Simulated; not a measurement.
# Decaying states in the gap of KNaMg2P2

Wanted: the relaxed cell of KNaMg2P2, its band edges and its decay constants. It is built by putting Na for part of the K in the KMgP structure of space group P4/nmm, with the volume rescaled by atomic radii. The parent structure comes from the Materials Project.

Main program and level: unnamed code; PBE DFT, plane waves, PAW files, in the first sound run; inputs show where later runs differ.

The structure was built from a prototype and need not be the compound's stable phase.

### 1. Set-up

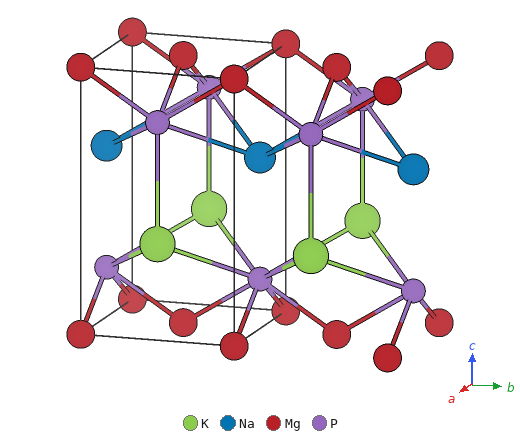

The starting structure, seen slightly off an axis (potassium green, sodium blue, magnesium red, phosphorus purple). 1×2×1 cells are drawn. Some periodic images of atoms are drawn too.

### 2. Relaxing the new crystal

The substituted atoms don't fit the parent's cell, so cell and atoms relax together. A small smearing keeps the run stable in case the gap closes on the way.

Input file input.yaml:

```yaml
crystal:
  lattice:
    - [4.3279902433, 0.0, 0.0]
    - [0.0, 4.3279902433, 0.0]
    - [0.0, 0.0, 7.3374405527]
  atoms:
    - { symbol: K, position: [0.0, 0.5, 0.35970633] }
    - { symbol: Na, position: [0.5, 0.0, 0.64029367] }
    - { symbol: Mg, position: [0.0, 0.0, 0.0] }
    - { symbol: Mg, position: [0.5, 0.5, 0.0] }
    - { symbol: P, position: [0.0, 0.5, 0.81486241] }
    - { symbol: P, position: [0.5, 0.0, 0.18513759] }
kpoints:
  mp_grid: { grid: [6, 6, 4] }
scf:
  occupations: { method: gaussian, width: 0.03 }
hamiltonian:
  xc: pbe
output:
  forces: true
  stress: true
relax:
  f_tol: 0.02
  max_steps: 60
  cell: {}
```

On the command line:

```
$ dft run input.yaml --threads 2 --pin off --max-ram 4096MiB --backend cpu --events-out ev --progress --plain --runs-dir out
```

Numbers of over 12 decimals in the logs are rounded to 6 here.

The program printed:

```text
Engine: dft, aarch64-unknown-linux-gnu
Pseudopotentials: kind: paw
Pseudopotential: K, paw, valence charge 9, recommended cutoff 420 eV (normal), K.paw
Pseudopotential: Na, paw, valence charge 9, recommended cutoff 420 eV (normal), Na.paw
Pseudopotential: Mg, paw, valence charge 10, recommended cutoff 420 eV (normal), Mg.paw
Pseudopotential: P, paw, valence charge 5, recommended cutoff 420 eV (normal), P.paw
Functional definition: PBE
  parameter kappa = 0.804
  parameter beta = 0.066725
  exchange = pbe_x(kappa = kappa, mu = beta*pi^2/3)
  correlation = pbe_c(beta = beta)
Crystal: 6 atoms, lattice volume = 137.441 Å³
Basis set: ecut = 420 eV, 2673 PW (Γ), exchange–correlation on 60×60×100 points (8 copies of the dense FFT grid, shifted against one another)
Bands: 30, of which v1, the nominal top of the filled ones, is band 24 counted from 1 (23 counted from 0)
Symmetry: 8 space group operations
Space group: P4mm (ITA 99), of the structure as read, at distance tolerance 5.2e-5 Å
k-points: 30 of 144 (time reversal used)
Non-local potential: K, projectors of the file, l = 0: 3, l = 1: 2, l = 2: 2
Non-local potential: Na, projectors of the file, l = 0: 3, l = 1: 2, l = 2: 1
Non-local potential: Mg, projectors of the file, l = 0: 3, l = 1: 2, l = 2: 1
Non-local potential: P, projectors of the file, l = 0: 2, l = 1: 2, l = 2: 2
PAW form: soft (Blöchl's): semilocal exchange-correlation on the pseudo side does not see the compensation charge
PAW one-centre angular grid: K, 110 points (default); XC on 64 Gauss nodes
PAW one-centre angular grid: Na, 110 points (default); XC on 64 Gauss nodes
PAW one-centre angular grid: Mg, 110 points (default); XC on 64 Gauss nodes
PAW one-centre angular grid: P, 110 points (default); XC on 64 Gauss nodes
Initial density: superposition of atomic densities (neutral atoms: chi_scale 0, normalization atom), corrected by the library's trained network
Initial wavefunctions: pseudopotential atomic-orbital guess
Functional: x = pbe(κ = 0.804, μ = 0.219515), c = pbe(β = 0.066725)
SCF iter   1: F=—  HF=-8386.878333 eV  |F-HF|=—  |Δ(HF+E_count)|=         —  Δρ=1.15e-3  dr2=3.74e-3  ethr=1.77e-3  ⟨swp⟩=8.8  Hψ=4602  notcnv=0  defer=1
preconditioner: auto → Resta (q_TF=auto, 2.290 Å⁻¹)  ε∞=3.1  [insulator: Δε(μ)=1.554 eV  Ē_g=10.192 eV  σ=0.030 eV  W_gap=1.00  n_scr=36 (ndim 8)  ℏωp=14.9 eV  f_vac=0.041  D(μ)=0.00/eV (n_scr^D=0)  ε∞_Penn≈3.1]
SCF iter   2: F=—  HF=-8386.874835 eV  |F-HF|=—  |Δ(HF+E_count)|=   3.50e-3  Δρ=5.59e-4  dr2=6.29e-4  ethr=7.80e-6  ⟨swp⟩=2.6  Hψ=1867  notcnv=0  defer=31
SCF iter   3: F=—  HF=-8386.874851 eV  |F-HF|=—  |Δ(HF+E_count)|=   1.67e-5  Δρ=2.34e-4  dr2=8.48e-5  ethr=1.31e-6  ⟨swp⟩=2.0  Hψ=1058  notcnv=0  defer=31
SCF iter   4: F=—  HF=-8386.874933 eV  |F-HF|=—  |Δ(HF+E_count)|=   8.15e-5  Δρ=6.28e-5  dr2=7.12e-6  ethr=1.77e-7  ⟨swp⟩=2.0  Hψ=1083  notcnv=0  defer=31
SCF iter   5: F=—  HF=-8386.874938 eV  |F-HF|=—  |Δ(HF+E_count)|=   4.80e-6  Δρ=1.37e-5  dr2=3.17e-7  ethr=1.48e-8  ⟨swp⟩=2.7  Hψ=1500  notcnv=0  defer=31
SCF iter   6: F=-8386.874938 eV  HF=-8386.874938 eV  |F-HF|=5.20e-9  |Δ(HF+E_count)|=   5.50e-9  Δρ=3.94e-6  dr2=4.88e-8  ethr=2.08e-10  ⟨swp⟩=5.0  Hψ=3177  notcnv=0
SCF 1 converged in 6 iterations: F = -8386.874938 eV  dr2 = 4.88e-8
  greatest PAW one-centre occupation: 1.000 electrons in one spin orbital (limit 2), on the Mg atom at site 3 (counted from 0), in its partial waves of l = 0
relax step   1: F+E_penalty+E_count = -8386.87493758 eV  Δ(F+E_penalty+E_count) = +0.000e0 eV  max|allowed force component| = 8.070e-1 eV/Å  Δτ_max = 0.0000 Å  P = +2.550 GPa  Ω = 137.441 Å³  (6 SCF iters, dr2 threshold 1.00e-7 eV, accepted)
Crystal: 6 atoms, lattice volume = 140.341 Å³
Basis set: ecut = 420 eV, 2769 PW (Γ), exchange–correlation on 60×60×100 points (8 copies of the dense FFT grid, shifted against one another)
Initial density: handed on by an earlier stage of this run
Initial wavefunctions: those handed on with the density
iter 1 solved again at ethr=6.70e-5 eV; its pass at ethr=3.10e-3 eV (dr2=3.22e-2 eV) is discarded
SCF iter   1: F=—  HF=-8386.993933 eV  |F-HF|=—  |Δ(HF+E_count)|=         —  Δρ=2.53e-3  dr2=3.21e-2  ethr=6.70e-5  ⟨swp⟩=1.9  Hψ=5482  notcnv=0
preconditioner: auto → Resta (q_TF=auto, 2.282 Å⁻¹)  ε∞=3.1  [insulator: Δε(μ)=1.395 eV  Ē_g=10.075 eV  σ=0.030 eV  W_gap=1.00  n_scr=36 (ndim 8)  ℏωp=14.7 eV  f_vac=0.039  D(μ)=0.00/eV (n_scr^D=0)  ε∞_Penn≈3.1]
SCF iter   2: F=—  HF=-8386.986921 eV  |F-HF|=—  |Δ(HF+E_count)|=   7.01e-3  Δρ=1.11e-3  dr2=2.77e-3  ethr=6.69e-5  ⟨swp⟩=2.8  Hψ=1283  notcnv=0
SCF iter   3: F=—  HF=-8386.986486 eV  |F-HF|=—  |Δ(HF+E_count)|=   4.35e-4  Δρ=4.06e-4  dr2=2.13e-4  ethr=5.76e-6  ⟨swp⟩=2.0  Hψ=1297  notcnv=0
SCF iter   4: F=—  HF=-8386.986582 eV  |F-HF|=—  |Δ(HF+E_count)|=   9.58e-5  Δρ=5.73e-5  dr2=1.03e-5  ethr=4.44e-7  ⟨swp⟩=2.1  Hψ=1163  notcnv=0
SCF iter   5: F=—  HF=-8386.986582 eV  |F-HF|=—  |Δ(HF+E_count)|=   1.85e-8  Δρ=2.33e-5  dr2=1.07e-6  ethr=2.14e-8  ⟨swp⟩=2.0  Hψ=1234  notcnv=0
SCF iter   6: F=-8386.986582 eV  HF=-8386.986582 eV  |F-HF|=2.66e-8  |Δ(HF+E_count)|=   3.10e-7  Δρ=6.46e-6  dr2=1.07e-7  ethr=1.25e-9  ⟨swp⟩=5.0  Hψ=3075  notcnv=0
SCF 2 converged in 6 iterations: F = -8386.986582 eV  dr2 = 1.07e-7
relax step   2: F+E_penalty+E_count = -8386.98658180 eV  Δ(F+E_penalty+E_count) = -1.116e-1 eV  max|allowed force component| = 1.043e-1 eV/Å  Δτ_max = 0.0952 Å  P = +0.521 GPa  Ω = 140.341 Å³  energy of the carried Pulay correction = -1.430e-4 eV  (6 SCF iters, dr2 threshold 6.00e-7 eV, accepted)
Crystal: 6 atoms, lattice volume = 141.560 Å³
Basis set: ecut = 420 eV, 2793 PW (Γ), exchange–correlation on 60×60×100 points (8 copies of the dense FFT grid, shifted against one another)
iter 1 solved again at ethr=1.13e-6 eV; its pass at ethr=3.10e-3 eV (dr2=5.43e-4 eV) is discarded
SCF iter   1: F=—  HF=-8386.989557 eV  |F-HF|=—  |Δ(HF+E_count)|=         —  Δρ=3.01e-4  dr2=5.20e-4  ethr=1.13e-6  ⟨swp⟩=2.6  Hψ=4821  notcnv=0
preconditioner: auto → Resta (q_TF=auto, 2.278 Å⁻¹)  ε∞=3.1  [insulator: Δε(μ)=1.417 eV  Ē_g=10.049 eV  σ=0.030 eV  W_gap=1.00  n_scr=36 (ndim 8)  ℏωp=14.6 eV  f_vac=0.037  D(μ)=0.00/eV (n_scr^D=0)  ε∞_Penn≈3.1]
SCF iter   2: F=—  HF=-8386.989520 eV  |F-HF|=—  |Δ(HF+E_count)|=   3.75e-5  Δρ=1.31e-4  dr2=6.60e-5  ethr=1.08e-6  ⟨swp⟩=2.0  Hψ=1054  notcnv=0
SCF iter   3: F=—  HF=-8386.989508 eV  |F-HF|=—  |Δ(HF+E_count)|=   1.19e-5  Δρ=4.80e-5  dr2=5.32e-6  ethr=1.37e-7  ⟨swp⟩=2.0  Hψ=1142  notcnv=0
SCF iter   4: F=-8386.989509 eV  HF=-8386.989509 eV  |F-HF|=7.44e-8  |Δ(HF+E_count)|=   1.22e-6  Δρ=1.23e-5  dr2=4.25e-7  ethr=1.25e-9  ⟨swp⟩=5.0  Hψ=3257  notcnv=0
SCF 3 converged in 4 iterations: F = -8386.989509 eV  dr2 = 4.25e-7
relax step   3: F+E_penalty+E_count = -8386.98950912 eV  Δ(F+E_penalty+E_count) = -2.927e-3 eV  max|allowed force component| = 1.114e-2 eV/Å  Δτ_max = 0.0073 Å  P = +0.124 GPa  Ω = 141.560 Å³  energy of the carried Pulay correction = -2.022e-4 eV  (4 SCF iters, dr2 threshold 6.00e-7 eV, accepted)
[...]
relax step   4: F+E_penalty+E_count = -8386.98980069 eV  Δ(F+E_penalty+E_count) = -2.916e-4 eV  max|allowed force component| = 8.485e-3 eV/Å  Δτ_max = 0.0017 Å  P = -0.002 GPa  Ω = 142.043 Å³  energy of the carried Pulay correction = -2.255e-4 eV  (4 SCF iters, dr2 threshold 1.04e-7 eV, accepted)
Initial wavefunctions: pseudopotential atomic-orbital guess (no wavefunctions were taken with the density)
iter 1 solved again at ethr=1.04e-7 eV; its pass at ethr=3.10e-3 eV (dr2=4.98e-5 eV) is discarded
SCF iter   1: F=—  HF=-8386.988627 eV  |F-HF|=—  |Δ(HF+E_count)|=         —  Δρ=1.85e-4  dr2=1.65e-6  ethr=1.04e-7  ⟨swp⟩=4.1  Hψ=7235  notcnv=0
preconditioner: auto → Resta (q_TF=auto, 2.277 Å⁻¹)  ε∞=3.1  [insulator: Δε(μ)=1.411 eV  Ē_g=10.043 eV  σ=0.030 eV  W_gap=1.00  n_scr=36 (ndim 8)  ℏωp=14.6 eV  f_vac=0.037  D(μ)=0.00/eV (n_scr^D=0)  ε∞_Penn≈3.1]
SCF iter   2: F=—  HF=-8386.989727 eV  |F-HF|=—  |Δ(HF+E_count)|=   1.10e-3  Δρ=9.30e-5  dr2=3.60e-7  ethr=3.43e-9  ⟨swp⟩=2.0  Hψ=1561  notcnv=0
SCF iter   3: F=—  HF=-8386.990011 eV  |F-HF|=—  |Δ(HF+E_count)|=   2.84e-4  Δρ=3.54e-5  dr2=7.42e-8  ethr=7.50e-10  ⟨swp⟩=2.0  Hψ=1566  notcnv=0
SCF iter   4: F=—  HF=-8386.990059 eV  |F-HF|=—  |Δ(HF+E_count)|=   4.78e-5  Δρ=1.54e-6  dr2=3.58e-9  ethr=1.55e-10  ⟨swp⟩=2.3  Hψ=1576  notcnv=0
SCF iter   5: F=—  HF=-8386.990059 eV  |F-HF|=—  |Δ(HF+E_count)|=   4.51e-8  Δρ=5.87e-7  dr2=1.11e-9  ethr=7.45e-12  ⟨swp⟩=2.5  Hψ=1596  notcnv=0
SCF iter   6: F=—  HF=-8386.990059 eV  |F-HF|=—  |Δ(HF+E_count)|=  7.99e-10  Δρ=2.17e-7  dr2=2.41e-10  ethr=2.31e-12  ⟨swp⟩=2.0  Hψ=1565  notcnv=0
SCF iter   7: F=-8386.990059 eV  HF=-8386.990059 eV  |F-HF|=0.00e0  |Δ(HF+E_count)|=  1.11e-10  Δρ=6.01e-8  dr2=2.12e-11  ethr=1.00e-12  ⟨swp⟩=5.0  Hψ=3077  notcnv=0
SCF 5 converged in 7 iterations: F = -8386.990059 eV  dr2 = 2.12e-11
relax step   5: F+E_penalty+E_count = -8386.99005877 eV  Δ(F+E_penalty+E_count) = -2.581e-4 eV  max|allowed force component| = 8.535e-3 eV/Å  Δτ_max = 0.0000 Å  P = +0.000 GPa  Ω = 142.043 Å³  stress off target by 1.72e-2 GPa  SCF on the basis re-selected at this cell (its energy is not comparable with the rows above)  (7 SCF iters)
basis re-selected at this cell: Δ(F+E_penalty+E_count) = -2.581e-4 eV, ΔP = +0.003 GPa vs the last step (what re-selecting the basis moved, of the pressure what is left beyond the Pulay correction that the steps carried, after the strain that the cell walked since its last selection, with what the two solves' SCF thresholds leave and, on support functions, any second-order correction that the steps lacked; it is no m [...]
SCF converged after 7 iterations
Free energy (F): -8386.990059 eV
Harris-Foulkes:  -8386.990059 eV  (|F-HF|=0.00e0)
Internal energy: -8386.990059 eV  (E = F + TS)
E sigma→0 (E₀):  -8386.990059 eV
Fermi energy:    5.258487 eV
--- Per-component energies (eV) ---
  E_band       = -1020.744842
  E_kinetic    = 666.693044
  E_local      = -5676.919622  (includes V_loc(G=0)·N_el)
  E_nonlocal   = 386.172032
  E_hartree    = 2077.662426
  E_xc         = -356.292763
  E_vxc        = -412.881074  (∫ρ·V_xc dr)
  E_paw        = -2768.143697  (= ΣΔE_a)
  E_vpaw       = -139.134121  (= ΣTr[D̂ρ^β])
  E_aug_tail   = -0.000036  (compensation charges beyond the density's cutoff)
  E_ewald      = -2716.161442
  E_smearing   = -0.000000  (= −TS)
  E_closure    = 0.000000  (closes the sum)
  Σ components = -8386.990059   (vs F -8386.990059, Δ=0.00e0)
--- Forces (eV/Å), atoms counted from 1 ---
  atom   1  K     -0.00000000     0.00000000    -0.00081078
  atom   2  Na     0.00000000    -0.00000000     0.00573216
  atom   3  Mg    -0.00000000     0.00000000     0.00214360
  atom   4  Mg     0.00000000    -0.00000000     0.00214360
  atom   5  P     -0.00000000    -0.00000000    -0.00067192
  atom   6  P      0.00000000     0.00000000    -0.00853485
  max |Σ_I F_I| component: 1.81e-6 eV/Å
--- Stress (GPa, compression-positive) ---
       -0.008049       0.000000       0.000000
        0.000000      -0.008049       0.000000
        0.000000       0.000000       0.017203
  P = ⅓ Tr σ = 0.0004 GPa (0.004 kbar)
--- Relaxed structure (4 steps of the walk, 4 accepted, 1 SCFs on fresh bases) ---
  F+E_penalty+E_count = -8386.99005877 eV   max|allowed force component| = 8.535e-3 eV/Å   (the final SCF, on the basis selected at the relaxed cell)
  cell:  # Å, volume = 142.0431 Å³
    - [4.398134, 0, 0]
    - [0.0, 4.398134, 0.0]
    - [0, 0.0, 7.343167]
  atoms:
    - { symbol: K, position: [0, 0.5, 0.366476] }
    - { symbol: Na, position: [0.5, 0, 0.645218] }
    - { symbol: Mg, position: [0, 0, -0.00304921] }
    - { symbol: Mg, position: [0.5, 0.5, -0.00304921] }
    - { symbol: P, position: [0, 0.5, 0.800872] }
    - { symbol: P, position: [0.5, 0, 0.193532] }
```

It took 20 s on 2 threads of Arm Neoverse V2, shared host; peak memory 0.4 GiB; 39 s of CPU time.

The steps of the relaxation:

| step | energy less that of the first step (eV) | largest force component (eV/Å) | pressure (GPa) | volume (Å³) |
| --- | --- | --- | --- | --- |
| 1 | 0.0000 | 0.8070 | 2.55 | 137.44 |
| 2 | -0.1116 | 0.1043 | 0.52 | 140.34 |
| 3 | -0.1146 | 0.0111 | 0.12 | 141.56 |
| 4 | -0.1149 | 0.0085 | 0.00 | 142.04 |
| 5* | -0.1151 | 0.0085 | 0.00 | 142.04 |

Relaxation steps marked * repeat the geometry before them on a plane-wave basis chosen anew for their cell, so energy and pressure can jump there.

The run keeps the 8 symmetry operations that it works with, so distortions that break them were not tested.

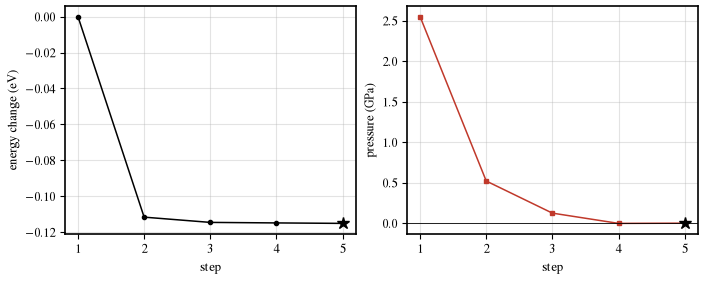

Energy and pressure along the relaxation. Stars mark steps on a basis chosen anew.

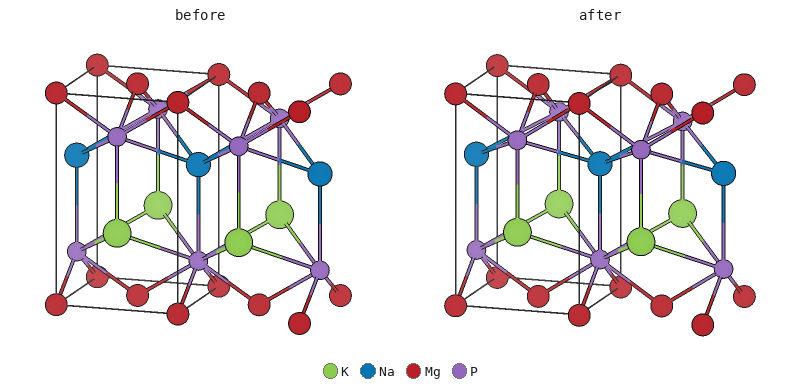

The structure before and after the relaxation, drawn at the same scale.

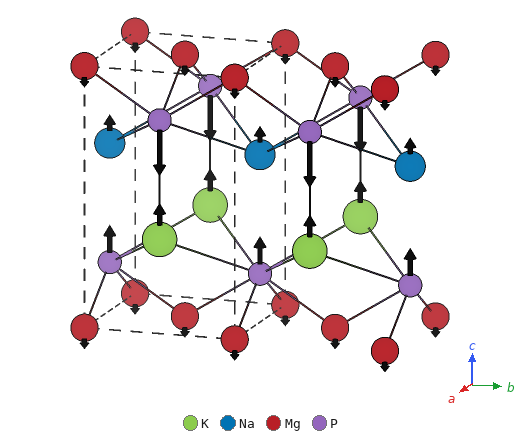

Displacements in the relaxation, exaggerated, measured against the changing cell; the longest in the cell stands for 0.10 Å. 1×2×1 cells are drawn. Some periodic images of atoms are drawn too.

```csv
"conventional cell, symmetrised",before,after,change
a (Å),4.328,4.398,+1.6 %
b (Å),4.328,4.398,+1.6 %
c (Å),7.337,7.343,+0.1 %
volume (Å³/atom),22.91,23.67,+3.3 %
```

The atoms that moved most (Å, as changes of fractional coordinates times the final cell):

| atom | dx | dy | dz | length |
| --- | --- | --- | --- | --- |
| P5 | 0.000 | 0.000 | -0.103 | 0.103 |
| P6 | 0.000 | 0.000 | 0.062 | 0.062 |
| K1 | 0.000 | 0.000 | 0.050 | 0.050 |
| Na2 | 0.000 | 0.000 | 0.036 | 0.036 |
| Mg4 | 0.000 | 0.000 | -0.022 | 0.022 |
| Mg3 | 0.000 | 0.000 | -0.022 | 0.022 |

Numbers from this step:

* free energy: -8386.9901 eV
* Fermi energy: 5.258 eV
* pressure: 3.68e-4 GPa

The largest force component on a free atom ends at 0.0085 eV/Å.

[end of part 1 of 3]

[Logs are printed without paths, hosts, clocks, repeated set-up lines and the standing remarks that a program may print on its own settings, such as how far it seeks lower states.]

[Hosts, paths, dates, database ids (printed as entryN), source tags and the programs' standing remarks are cut or masked in the printed files.]
